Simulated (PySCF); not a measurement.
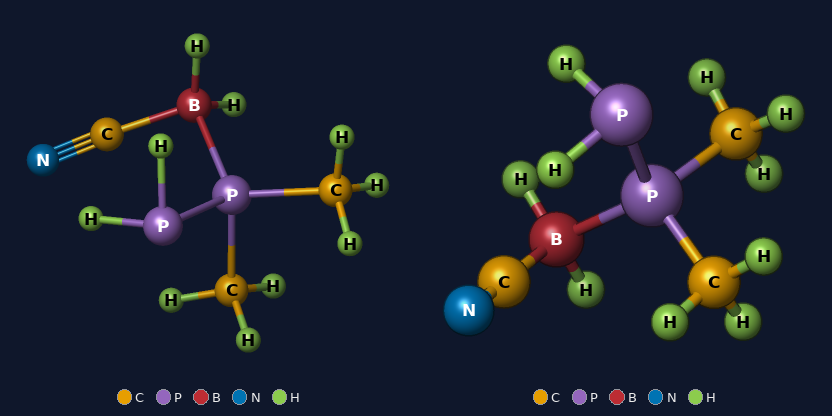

The same structure drawn twice, from different directions.

The geometry was computed by an optimisation with GFN2-xTB. No frequency run is at hand to confirm it as a minimum.

Count the atoms of each element.

C3H10BNP2, 17 atoms: 3 carbon, 10 hydrogen, 1 boron, 1 nitrogen and 2 phosphorus.

Describe its rings.

It has no ring.

Name some functional groups or characteristic bonds that it holds.

Among them: nitrile, B–H bond.

Give the symmetry (Schoenflies symbol).

C1.

How many bonds of each kind are drawn?

6 C–H, 2 C–P, 2 P–H, 2 B–H, 1 P–P, 1 B–P, 1 C–B, 1 C–N.

Time and hardware: the TDDFT PBE0/def2-SVPD run behind this (17 atoms in its input) took 1.9 min of wall time on one thread (processor not recorded).
